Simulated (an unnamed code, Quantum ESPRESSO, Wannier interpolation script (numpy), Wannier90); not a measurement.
# free-standing square Rh monolayer, spacing 2.74 A: anomalous Hall and Nernst conductivities from Wannier functions, part 3 of 3

Wanted: a Wannier model of free-standing square Rh monolayer, spacing 2.74 A with spin–orbit coupling, checked against the run, and its Hall response.

Quantum ESPRESSO and Wannier90; PBE, plane waves, spinors with spin–orbit coupling; Wannier interpolation.

So far. Step 2 (SCF on spinors): The run ends ferromagnetic, in the typed pattern.

### Step 9. Interpolation on dense meshes

Level of this step: Wannier interpolation of PBE plane-wave DFT on spinors with spin-orbit coupling, PseudoDojo norm-conserving fully relativistic potentials; rigid bands, intrinsic parts; majority spin along the axis (Wannier interpolation script (numpy)).

The Berry curvature peaks sharply where spin–orbit coupling splits states near the Fermi energy, so the sum is repeated on finer meshes, and a temperature smooths the occupation step.

A script takes Wannier90's subspace and gauge as they are, with no iterations of its own, and reads the exact spin matrices. Pairs of states closer than 0.02 eV are damped in the spin and orbital sums (the key broadening serves the optics alone). Meshes are rounded to multiples of the Wannier mesh, and the results are averaged over the point group, which imposes its zeros and equalities. The cell holds 14.0 Å along the normal, vacuum included. Logs give S/cm of that cell; tables and results give the sheet's conductance, and components with a current or field along the normal have no meaning. The axis is that of the majority spin, which the programs print as a positive magnetization.

The input, berry.in:

```
seed = w
model = wannier90
reduce_mesh = true
fermi_energy = -1.62530
temperature = 100
threads = 2
electrons = 9
moments = -0.000 0.000 1.335
meshes = 60 60 1  125 125 1  190 190 1
outer_window = -6.01 26.57
frozen_window = -6.01 1.37
broadening = 0.05
plane = -0.5 -0.5 -0.0  1 0 0  0 1 0
plane_points = 61
node_window = 0.2
node_mesh = 14
```

The run is started by

```
python berry.py berry.in
```

The log of the run:

```text
Wannier interpolation of Berry-phase quantities

 bands 81, functions 18, k-points 25 (5 5 1), neighbours 6
 states in the outer window: 67 to 80; frozen: 10 to 14
 subspace: Omega_I = 17.4064 A^2 [...]; least singular value of the projections 1.57e-01; [...]; share on the trial orbitals 0.9872
 total spread 28.0909 A^2
   n      centre (A)                     spread (A^2)
   1    0.0000    0.0000    7.0000     2.1824
   2    0.0000    0.0000    7.0000     2.2298
   3    0.0000    0.0000    7.0000     2.5172
   4    0.0000    0.0000    7.0000     2.5876
   5    0.0000    0.0000    7.0000     2.5919
   6    0.0000    0.0000    7.0000     2.6419
[...]
sums are averaged over 16 operations of the point group (8 with time reversal)
 Fermi level of the model for 9 electrons at 100 K: -1.6850 eV (-60 meV from the typed one)
 model ready after 1 s

 anomalous Hall conductivity at the Fermi level (S/cm)
   mesh            T = 0: yz          zx          xy    |  T: yz          zx          xy       seconds   points summed
   60   60    1          0.0         0.0       232.0  |         0.0         0.0       248.7       1.1      3600
  125  125    1          0.0         0.0       235.6  |         0.0         0.0       233.5       0.7      2275
  190  190    1          0.0         0.0       245.5  |         0.0         0.0       232.9       1.6      5250
 mesh 60 60 1: spin Hall z:xy x:yz y:zx     112.5       0.0       1.6; orbital     468.3    -222.9    -258.0; Nernst   0.000   0.000   0.607
 mesh 125 125 1: spin Hall z:xy x:yz y:zx     105.8       0.1       1.6; orbital     468.4    -222.7    -254.1; Nernst   0.000   0.000   0.696
 mesh 190 190 1: spin Hall z:xy x:yz y:zx     105.9       0.0       1.6; orbital     469.0    -222.8    -252.7; Nernst   0.000   0.000   0.759
 largest part removed by the averaging on the shifted mesh 60 60 1 (noise of model and mesh): ahc 0, shc 0, ohc 5

 at the Fermi level, T = 100 K: states below 8.999, density of states 1.913 /eV a cell
 anomalous Nernst conductivity yz zx xy (A/(m K)):     0.000     0.000     0.759
 plasma energies xx yy zz (eV):    3.692    3.692    0.000
 spin moment of the model (muB):    0.000    0.000    1.492
 orbital moment about the atoms (muB):   0.0000   0.0000   0.1936
 spin Hall conductivity ((hbar/e) S/cm); rows current, columns field
   x         0.0        0.0        0.0
             0.0        0.0        0.0
             0.0       -1.6        0.0
   y         0.0        0.0        0.0
             0.0        0.0        0.0
             1.6        0.0        0.0
   z         0.0      105.9        0.0
          -105.9        0.0        0.0
             0.0        0.0        0.0
 orbital (atom-centred) Hall conductivity ((hbar/e) S/cm); rows current, columns field
   x         0.0        0.0        0.0
             0.0        0.0     -222.8
             0.0      252.7        0.0
   y         0.0        0.0      222.8
             0.0        0.0        0.0
          -252.7        0.0        0.0
   z         0.0      469.0        0.0
          -469.0        0.0        0.0
             0.0        0.0        0.0
[...]
curvature map on 61 x 61 points: largest |Omega| x y z (A^2)        0.0        0.0      641.5

 touching points of neighbouring bands within 0.2 eV: 0 found (0 s; the search isn't exhaustive)
    k (fractional)              lower band  E-EF (eV)  Chern number

 done after 5 s
```

The job ended after 5.8 s (2 threads of Arm Neoverse V1, shared host; peak memory 0.13 GiB; 9.4 s of CPU time).

Counting electrons on the dense mesh moves the Fermi energy by -60 meV from the typed one; the mesh and smearing of the self-consistent run and the miss of the model all enter. All sums of the script use the moved value.

The model follows the run's bands within 1.5 eV of the Fermi energy to 19 meV r.m.s. and 143 meV at worst, inside the 50 and 400 meV that were set as limits.

On the meshes from coarse to fine the Hall conductance at 100 K reads 0.899, 0.844 and 0.842 e²/h. The last step changes it by under 1 %, so at the Fermi energy the sum has settled for this model.

On the meshes from coarse to fine the spin Hall component z:xy at 100 K reads 0.407, 0.382 and 0.383 (hbar/e) e²/h. The last step changes it by under 1 %, so at the Fermi energy the sum has settled for this model.

T = 100 K, mesh [190, 190, 1]. Table of anomalous Hall conductivity, xy by shift of the Fermi energy, zero at the neutral filling:

```csv
shift of the Fermi energy (eV),"anomalous Hall conductivity, xy (e²/h)"
-1.50,-2.37
-1.25,-1.23
-1.00,-1.39
-0.75,-1.25
-0.50,-1.10
-0.25,0.684
0.00,0.842
0.25,0.524
0.50,0.825
0.75,0.493
1.00,0.047
1.25,0.034
1.50,0.028
```

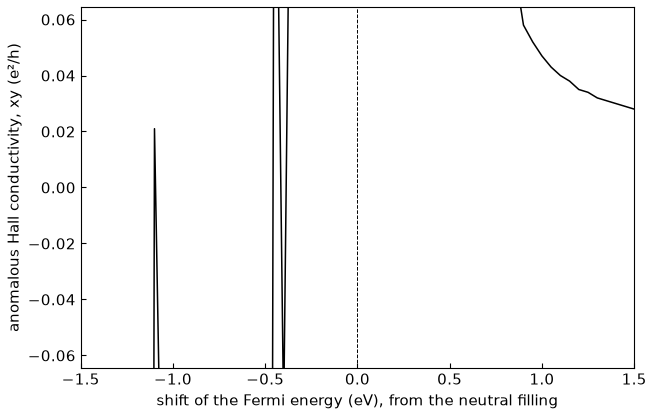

Anomalous Hall conductivity, xy against shift of the Fermi energy. Below 1 eV the curve runs off the scale.

Bands and moments of 0 K. The anomalous Nernst conductivity, xy by T:

```
T (K)  anomalous Nernst conductivity, xy (nA/K)
   50                                      0.56
  100                                      1.06
  150                                      1.53
  200                                      1.87
  300                                      2.11
  400                                      1.99
  500                                      1.75
```

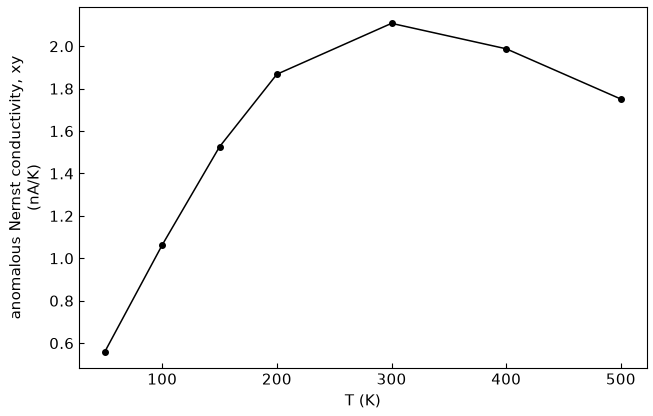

Anomalous Nernst conductivity, xy, plotted against T.

T = 100 K, mesh [190, 190, 1]. The spin Hall conductivity, z:xy by shift of the Fermi energy, zero at the neutral filling:

```csv
shift of the Fermi energy (eV),"spin Hall conductivity, z:xy ((hbar/e) e²/h)"
-1.50,-0.504
-1.25,-0.454
-1.00,0.722
-0.75,0.46
-0.50,-0.598
-0.25,0.261
0.00,0.383
0.25,0.258
0.50,0.351
0.75,-0.279
1.00,0.073
1.25,0.07
1.50,0.065
```

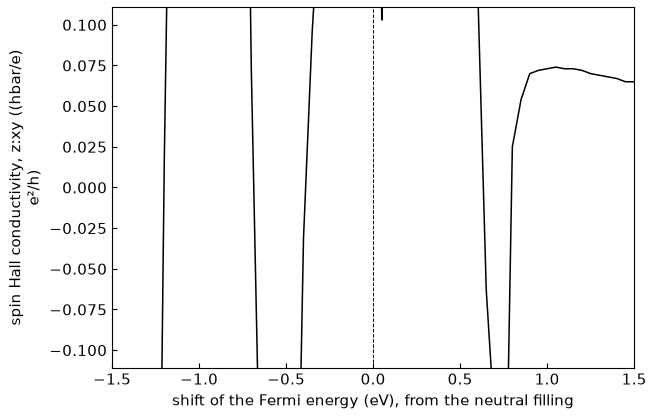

Spin Hall conductivity, z:xy, plotted against shift of the Fermi energy. Below 1 eV the curve runs off the scale.

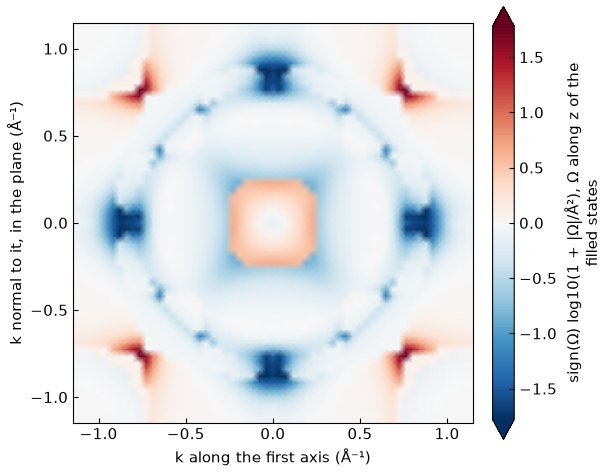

Sign(Ω) log10(1 + |Ω|/Å²), Ω along z of the filled states over k along [1.0, 0.0, 0.0] and k along [0.0, 1.0, 0.0].

### Step 10. Size in conductance quanta

The log gives 232.9 S/cm for a cell 14.00 Å high. A sheet's conductance is that value times the height: 232.9 S/cm × 14.00×10⁻⁸ cm = 3.261×10⁻⁵ S. One quantum is e²/h = 3.874×10⁻⁵ S, so the sheet carries 0.842 e²/h, whatever the vacuum.

### Step 11. Results

| Quantity | Value |
| --- | --- |
| state | ferromagnetic |
| anomalous Hall conductivity at 100 K, σ_xy | 0.842 e²/h |
| anomalous Nernst conductivity at 100 K, α_xy | 1.06 nA/K |
| spin Hall conductivity z:xy (spin:current,field) at 100 K | 0.383 (hbar/e) e²/h |
| Wannier functions | 18, miss along the path 19 meV r.m.s. near the Fermi energy |

**Reading.** At 100 K the intrinsic Hall conductivity of the sheet is 0.842 e²/h. The spin Hall conductivity z:xy is 0.383 (hbar/e) e²/h. Within ±1.0 eV this spin Hall component is largest in size, about 1.4, with the Fermi energy shifted by -0.85 eV, and it changes sign in that range; away from zero shift the mesh wasn't checked. A shift of the Fermi energy by ±0.1 eV moves the largest component between 0.215 and 1.49 e²/h, so doping, disorder or another functional can change it much. The curvature is concentrated in small spots (up to 642 Å² on the map), which is why the sums need dense meshes. In the results only the spin Hall component with the spin along the moments is given; where spin–orbit splittings are small, it also hangs on the damping of close pairs (0.02 eV here). Only the intrinsic part is computed; wherever there are carriers, scattering adds side-jump and skew parts of either sign. The typed magnetic state was kept; it was not shown to be the lowest, and a real sample may order otherwise. The atoms were not relaxed.

[Logs and program files are shortened in this print: banners, set-up blocks, solver, clock and traceback lines can be left out without a mark of their own.]

[Logs are printed without paths, hosts, clocks, repeated set-up lines and the standing remarks that a program may print on its own settings, such as how far it seeks lower states.]

[Hosts, paths, dates, database ids (printed as entryN), source tags and the programs' standing remarks are cut or masked in the printed files.]

[Where a cell is said to come from a database of computed structures, the database is the Materials Project.]

[Lattice constants of own cells that a recipe calls measured were typed without a cited source.]

[This study's Quantum ESPRESSO runs used version 7.5.]
